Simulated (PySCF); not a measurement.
**CH$_{4}$OZn: energy and gradient calculation**

- system: CH$_{4}$OZn, SMILES [CH3][Zn][OH]
- method: MP2/cc-pVDZ, RHF (PySCF 2.14.0)

The geometry comes from this level: PBE0-D4/def2-TZVP.

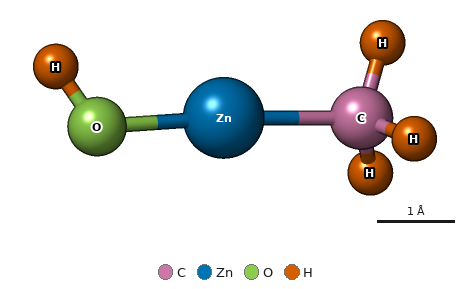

Fig. 1: The structure as given in the input (ball-and-stick view, seen at a tilt). Sticks mark near contacts.

Input (job.py)
```python
# [CH3][Zn][OH]
import pyscf.grad
from pyscf import gto, scf, mp

mol = gto.M(
    atom='start.xyz',
    verbose=4,
    spin=0,
    max_memory=1860,
    basis='cc-pvdz',
)

calc0 = scf.RHF(mol)
calc0.conv_tol = 1e-10
calc0.kernel()
if not calc0.converged:
    calc0 = calc0.newton().run(calc0.mo_coeff, calc0.mo_occ)

pt = mp.MP2(calc0, frozen=7).run()
e_tot = pt.e_tot
print('E(%s) = %.9f' % ('MP2', e_tot))
grad = pt.Gradients().kernel()
calc0.analyze()
```

File start.xyz
```
7
CH4OZn
C     -0.984000     0.656300    -0.330100
Zn     0.573500    -0.400800     0.047300
O      2.028700    -1.399800     0.276400
H     -1.755800     0.047700    -0.805700
H     -0.734800     1.481900    -0.999900
H     -1.397000     1.075000     0.590000
H      2.330400    -1.528500     1.176300
```

Run as:
```bash
OMP_NUM_THREADS=1 python job.py
```

Output
```
PySCF version 2.14.0

[INPUT] num. atoms = 7
[INPUT] num. electrons = 48
[INPUT] charge = 0
[INPUT] spin (= nelec alpha-beta = 2S) = 0
[INPUT] symmetry False subgroup None
[INPUT] Mole.unit = angstrom
[INPUT] Symbol           X                Y                Z      unit          X                Y                Z       unit  Magmom
[INPUT]  1 C     -0.984000000000   0.656300000000  -0.330100000000 AA   -1.859490506572   1.240227255552  -0.623798593719 Bohr   0.0
[INPUT]  2 Zn     0.573500000000  -0.400800000000   0.047300000000 AA    1.083757932438  -0.757402230726   0.089384045692 Bohr   0.0
[INPUT]  3 O      2.028700000000  -1.399800000000   0.276400000000 AA    3.833687388905  -2.645238629166   0.522320300830 Bohr   0.0
[INPUT]  4 H     -1.755800000000   0.047700000000  -0.805700000000 AA   -3.317981129511   0.090139936142  -1.522552338562 Bohr   0.0
[INPUT]  5 H     -0.734800000000   1.481900000000  -0.999900000000 AA   -1.388570756330   2.800385143993  -1.889537151953 Bohr   0.0
[INPUT]  6 H     -1.397000000000   1.075000000000   0.590000000000 AA   -2.639947396017   2.031455583907   1.114938413493 Bohr   0.0
[INPUT]  7 H      2.330400000000  -1.528500000000   1.176300000000 AA    4.403817760686  -2.888446381398   2.222884840326 Bohr   0.0

nuclear repulsion = 171.561528976341
number of shells = 29
number of NR pGTOs = 202
number of NR cGTOs = 91
basis = cc-pvdz
ecp = {}

******** <class 'pyscf.scf.hf.RHF'> ********
method = RHF
initial guess = minao
damping factor = 0
level_shift factor = 0
DIIS = <class 'pyscf.scf.diis.CDIIS'>
diis_start_cycle = 1
diis_space = 8
diis_damp = 0
SCF conv_tol = 1e-10
SCF conv_tol_grad = None
SCF max_cycles = 50
direct_scf = True
direct_scf_tol = 1e-13
Set gradient conv threshold to 1e-05
Initial guess from minao.
init E= -1892.56657683221
  HOMO = -0.33575160086688  LUMO = -0.0142273119248237  gap/eV = 8.74912
cycle= 1 E= -1892.81650937498  delta_E= -0.25  |g|= 0.648  |ddm|= 2.28
  HOMO = -0.297800465843744  LUMO = 0.06088953694168  gap/eV = 9.76045
cycle= 2 E= -1892.86987005666  delta_E= -0.0534  |g|= 0.513  |ddm|=  0.8
  HOMO = -0.397077085777231  LUMO = 0.0649789402509828  gap/eV = 12.57318
cycle= 3 E= -1892.91241523139  delta_E= -0.0425  |g|= 0.0654  |ddm|= 0.352
  HOMO = -0.398160273381333  LUMO = 0.0667633727980368  gap/eV = 12.65122
cycle= 4 E= -1892.91350591991  delta_E= -0.00109  |g|= 0.0427  |ddm|= 0.0878
  HOMO = -0.399206277393898  LUMO = 0.067150063223413  gap/eV = 12.69020
cycle= 5 E= -1892.91378375671  delta_E= -0.000278  |g|= 0.00784  |ddm|= 0.0431
  HOMO = -0.400252075983508  LUMO = 0.0666494218081182  gap/eV = 12.70504
cycle= 6 E= -1892.913815825  delta_E= -3.21e-05  |g|= 0.00213  |ddm|= 0.014
  HOMO = -0.400269517044315  LUMO = 0.0665775822310648  gap/eV = 12.70356
cycle= 7 E= -1892.91381953551  delta_E= -3.71e-06  |g|= 0.000618  |ddm|= 0.00572
  HOMO = -0.400501468046778  LUMO = 0.0665306697554042  gap/eV = 12.70859
cycle= 8 E= -1892.91381975231  delta_E= -2.17e-07  |g|= 0.000168  |ddm|= 0.00136
  HOMO = -0.400476449656219  LUMO = 0.0665303062664622  gap/eV = 12.70790
cycle= 9 E= -1892.91381976988  delta_E= -1.76e-08  |g|= 3.75e-05  |ddm|= 0.000348
  HOMO = -0.400478755305094  LUMO = 0.0665299610335151  gap/eV = 12.70795
cycle= 10 E= -1892.91381977092  delta_E= -1.05e-09  |g|= 1.32e-05  |ddm|= 8.13e-05
  HOMO = -0.400476793899867  LUMO = 0.0665300957727037  gap/eV = 12.70790
cycle= 11 E= -1892.91381977108  delta_E= -1.53e-10  |g|= 4.26e-06  |ddm|= 3.62e-05
  HOMO = -0.4004765430233  LUMO = 0.0665302623208444  gap/eV = 12.70790
cycle= 12 E= -1892.91381977109  delta_E= -1.32e-11  |g|= 1.57e-06  |ddm|= 1.24e-05
  HOMO = -0.400476591968893  LUMO = 0.0665302772044063  gap/eV = 12.70790
```

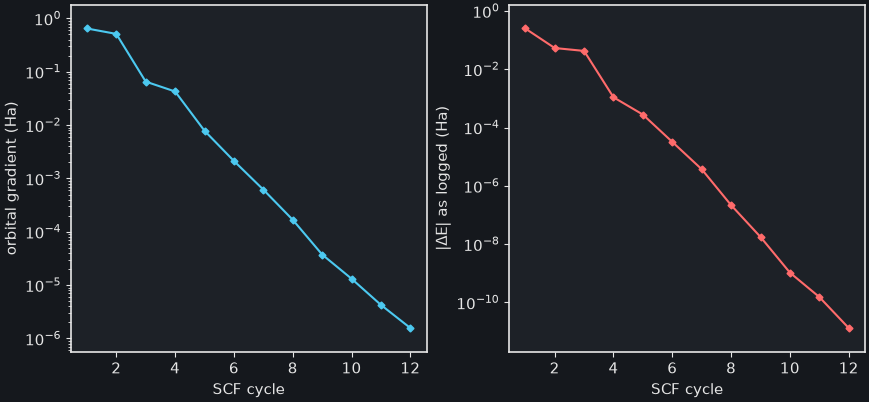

Fig. 2: Convergence of the self-consistent field: orbital gradient and size of the energy change against the SCF cycle. The residual falls at every step.

```
Extra cycle  E= -1892.9138197711  delta_E= -4.09e-12  |g|= 1.14e-06  |ddm|= 2.51e-06
converged SCF energy = -1892.9138197711

******** <class 'pyscf.mp.mp2.RMP2'> ********
nocc = 17, nmo = 84
frozen orbitals 7
E(RMP2) = -1893.90450501735  E_corr = -0.990685246259166
E(SCS-RMP2) = -1893.82669534914  E_corr = -0.912875578043602
E_corr(same-spin) = -0.318400058616227
E_corr(oppo-spin) = -0.672285187642939
E(MP2) = -1893.904505017
--------------- RMP2 gradients ---------------
         x                y                z
0 C    -0.0085524063     0.0058256316    -0.0018387780
1 Zn    -0.0040727663     0.0027421367    -0.0012834637
2 O     0.0070615510    -0.0039372215     0.0110204945
3 H     0.0053790389     0.0039304477     0.0031080425
4 H    -0.0014463673    -0.0056966052     0.0044035944
5 H     0.0026273615    -0.0027185001    -0.0062365867
6 H    -0.0009964117    -0.0001458893    -0.0091733030
----------------------------------------------
**** SCF Summaries ****
Total Energy =                       -1892.913819771095177
Nuclear Repulsion Energy =             171.561528976340639
One-electron Energy =                -2983.873030174273936
Two-electron Energy =                  919.397681426838062
Two-electron Coulomb Energy =         1004.010116564505211
DFT Exchange-Correlation Energy =      -84.612435137667148
HOMO-LUMO gap [eV] =                    12.707904191066280
**** MO energy ****
MO #1   energy= -353.31100139734   occ= 2
MO #2   energy= -44.3726292820643  occ= 2
MO #3   energy= -38.9380783700425  occ= 2
MO #4   energy= -38.9378003704342  occ= 2
MO #5   energy= -38.932807191744   occ= 2
MO #6   energy= -20.5004314936125  occ= 2
MO #7   energy= -11.2035887018012  occ= 2
MO #8   energy= -5.65056782345163  occ= 2
MO #9   energy= -3.85597343164781  occ= 2
MO #10  energy= -3.8553584264525   occ= 2
MO #11  energy= -3.85254512428325  occ= 2
MO #12  energy= -1.25092503656178  occ= 2
MO #13  energy= -0.918614339228174 occ= 2
MO #14  energy= -0.804016870619581 occ= 2
MO #15  energy= -0.802445247063084 occ= 2
MO #16  energy= -0.802143202499707 occ= 2
MO #17  energy= -0.802101987381621 occ= 2
MO #18  energy= -0.786677168249658 occ= 2
MO #19  energy= -0.590516808904015 occ= 2
MO #20  energy= -0.535030160714116 occ= 2
MO #21  energy= -0.534150166962025 occ= 2
MO #22  energy= -0.461996683744978 occ= 2
MO #23  energy= -0.438963206548936 occ= 2
MO #24  energy= -0.400476591968893 occ= 2
MO #25  energy= 0.0665302772044063 occ= 0
MO #26  energy= 0.0899029708708824 occ= 0
MO #27  energy= 0.0935291443078119 occ= 0
MO #28  energy= 0.152447916907568  occ= 0
MO #29  energy= 0.247619636421688  occ= 0
MO #30  energy= 0.252660714047152  occ= 0
MO #31  energy= 0.273486125710294  occ= 0
MO #32  energy= 0.290840115870991  occ= 0
MO #33  energy= 0.316672814305274  occ= 0
MO #34  energy= 0.3244555968339    occ= 0
MO #35  energy= 0.35055473001709   occ= 0
MO #36  energy= 0.58103924947785   occ= 0
MO #37  energy= 0.62903261635704   occ= 0
MO #38  energy= 0.637036424227304  occ= 0
MO #39  energy= 0.694516178341378  occ= 0
MO #40  energy= 0.715694796728216  occ= 0
MO #41  energy= 0.716765487935527  occ= 0
MO #42  energy= 0.831857346225251  occ= 0
MO #43  energy= 0.866210464515884  occ= 0
MO #44  energy= 0.900259754881002  occ= 0
MO #45  energy= 0.912914374609439  occ= 0
MO #46  energy= 0.976181034637103  occ= 0
MO #47  energy= 1.00849944079212   occ= 0
MO #48  energy= 1.27124563043991   occ= 0
MO #49  energy= 1.30893963131319   occ= 0
MO #50  energy= 1.3117194704316    occ= 0
MO #51  energy= 1.3340041749042    occ= 0
MO #52  energy= 1.38053665031771   occ= 0
MO #53  energy= 1.38176077738921   occ= 0
MO #54  energy= 1.42316946846895   occ= 0
MO #55  energy= 1.45746006586666   occ= 0
MO #56  energy= 1.46727628915311   occ= 0
MO #57  energy= 1.53842400327656   occ= 0
MO #58  energy= 1.65762279865955   occ= 0
MO #59  energy= 1.69432846368535   occ= 0
MO #60  energy= 1.76987211035021   occ= 0
MO #61  energy= 1.92084617118373   occ= 0
MO #62  energy= 1.92898208859022   occ= 0
MO #63  energy= 1.99266667671451   occ= 0
MO #64  energy= 2.02203436163964   occ= 0
MO #65  energy= 2.02458611837996   occ= 0
MO #66  energy= 2.0749678162736    occ= 0
MO #67  energy= 2.24428272297862   occ= 0
MO #68  energy= 2.33841136354972   occ= 0
MO #69  energy= 2.4260941996939    occ= 0
MO #70  energy= 2.43009259076441   occ= 0
MO #71  energy= 2.52595811777743   occ= 0
MO #72  energy= 2.79276896000338   occ= 0
MO #73  energy= 2.80649452250615   occ= 0
MO #74  energy= 2.80711317447344   occ= 0
MO #75  energy= 3.10755755725103   occ= 0
MO #76  energy= 3.27657128067773   occ= 0
MO #77  energy= 3.35542898876912   occ= 0
MO #78  energy= 3.49742602977345   occ= 0
MO #79  energy= 4.10665850595232   occ= 0
MO #80  energy= 4.12687534876124   occ= 0
MO #81  energy= 4.14948067333157   occ= 0
MO #82  energy= 4.31910054387703   occ= 0
MO #83  energy= 4.33312098749655   occ= 0
MO #84  energy= 4.71864673299522   occ= 0
MO #85  energy= 5.90205289391751   occ= 0
MO #86  energy= 5.9020844990064    occ= 0
MO #87  energy= 5.91273970633101   occ= 0
MO #88  energy= 5.91303438199265   occ= 0
MO #89  energy= 5.95584121415956   occ= 0
MO #90  energy= 5.96358429786182   occ= 0
MO #91  energy= 6.12118702183568   occ= 0
 ** Mulliken pop on meta-lowdin orthogonal AOs  **
 ** Mulliken pop  **
pop of  0 C 1s            1.99999
pop of  0 C 2s            1.13594
pop of  0 C 3s            0.00754
pop of  0 C 2px           1.29941
pop of  0 C 2py           1.19409
pop of  0 C 2pz           1.11454
pop of  0 C 3px           0.01010
pop of  0 C 3py           0.00536
pop of  0 C 3pz           0.00147
pop of  0 C 3dxy          0.00229
pop of  0 C 3dyz          0.00166
pop of  0 C 3dz^2         0.00121
pop of  0 C 3dxz          0.00103
pop of  0 C 3dx2-y2       0.00052
pop of  1 Zn 1s           1.99999
pop of  1 Zn 2s           1.99992
pop of  1 Zn 3s           1.99955
pop of  1 Zn 4s           0.71499
pop of  1 Zn 5s           0.00512
pop of  1 Zn 6s           0.00152
pop of  1 Zn 2px          1.99999
pop of  1 Zn 2py          1.99999
pop of  1 Zn 2pz          1.99999
pop of  1 Zn 3px          1.99995
pop of  1 Zn 3py          1.99993
pop of  1 Zn 3pz          1.99991
pop of  1 Zn 4px          0.02646
pop of  1 Zn 4py          0.02935
pop of  1 Zn 4pz          0.01444
pop of  1 Zn 5px          0.01032
pop of  1 Zn 5py          0.00491
pop of  1 Zn 5pz          0.00110
pop of  1 Zn 6px          0.00072
pop of  1 Zn 6py          0.00036
pop of  1 Zn 6pz          0.00012
pop of  1 Zn 3dxy         1.97026
pop of  1 Zn 3dyz         1.99815
pop of  1 Zn 3dz^2        1.98954
pop of  1 Zn 3dxz         1.99598
pop of  1 Zn 3dx2-y2      1.99381
pop of  1 Zn 4dxy         0.00108
pop of  1 Zn 4dyz         0.00045
pop of  1 Zn 4dz^2        0.00042
pop of  1 Zn 4dxz         0.00079
pop of  1 Zn 4dx2-y2      0.00162
pop of  1 Zn 5dxy         0.00030
pop of  1 Zn 5dyz         0.00034
pop of  1 Zn 5dz^2        0.00021
pop of  1 Zn 5dxz         0.00060
pop of  1 Zn 5dx2-y2      0.00113
pop of  1 Zn 4f-3         0.00001
pop of  1 Zn 4f-2         0.00000
pop of  1 Zn 4f-1         0.00000
pop of  1 Zn 4f+0         0.00000
pop of  1 Zn 4f+1         0.00001
pop of  1 Zn 4f+2         0.00000
pop of  1 Zn 4f+3         0.00001
pop of  2 O 1s            2.00000
pop of  2 O 2s            1.73812
pop of  2 O 3s            0.00697
pop of  2 O 2px           1.81077
pop of  2 O 2py           1.89859
pop of  2 O 2pz           1.54137
pop of  2 O 3px           0.00948
pop of  2 O 3py           0.00963
pop of  2 O 3pz           0.00335
pop of  2 O 3dxy          0.00064
pop of  2 O 3dyz          0.00059
pop of  2 O 3dz^2         0.00353
pop of  2 O 3dxz          0.00107
pop of  2 O 3dx2-y2       0.00038
pop of  3 H 1s            0.90433
pop of  3 H 2s            0.00614
pop of  3 H 2px           0.00106
pop of  3 H 2py           0.00052
pop of  3 H 2pz           0.00036
pop of  4 H 1s            0.90428
pop of  4 H 2s            0.00614
pop of  4 H 2px           0.00021
pop of  4 H 2py           0.00107
pop of  4 H 2pz           0.00066
pop of  5 H 1s            0.90602
pop of  5 H 2s            0.00601
pop of  5 H 2px           0.00046
pop of  5 H 2py           0.00037
pop of  5 H 2pz           0.00111
pop of  6 H 1s            0.67966
pop of  6 H 2s            0.01236
pop of  6 H 2px           0.00214
pop of  6 H 2py           0.00206
pop of  6 H 2pz           0.00206
 ** Mulliken atomic charges  **
charge of    0C =     -0.77515
charge of    1Zn =      1.23665
charge of    2O =     -1.02449
charge of    3H =      0.08760
charge of    4H =      0.08764
charge of    5H =      0.08604
charge of    6H =      0.30173
Dipole moment(X, Y, Z, Debye): -1.06542,  0.86541,  1.28621
```

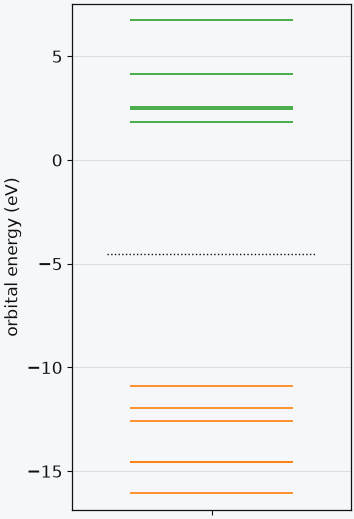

Fig. 3: Orbital energies near the frontier (SCF reference); the dotted line parts filled from empty levels, and levels within 0.02 eV of each other stand side by side. Highest filled −10.90 eV, lowest empty 1.81 eV, 12.71 eV apart.

Results in brief

```json
{"quantity": "outcome", "value": "converged"}
{"quantity": "total energy", "value": "−1893.904505 hartree"}
{"quantity": "SCF energy", "value": "−1892.913820 hartree"}
{"quantity": "correlation energy", "value": "−0.990685 hartree"}
{"quantity": "basis functions", "value": "91"}
{"quantity": "largest force", "value": "0.703 eV/Å"}
{"quantity": "HOMO of the SCF reference", "value": "−10.90 eV"}
{"quantity": "LUMO of the SCF reference", "value": "1.81 eV"}
{"quantity": "hardware", "value": "1 thread of Intel Xeon @ 2.50GHz (Skylake/Cascade Lake), 189 GiB of memory available, shared host"}
{"quantity": "wall time", "value": "76 s"}
{"quantity": "peak memory", "value": "1.1 GiB"}
```
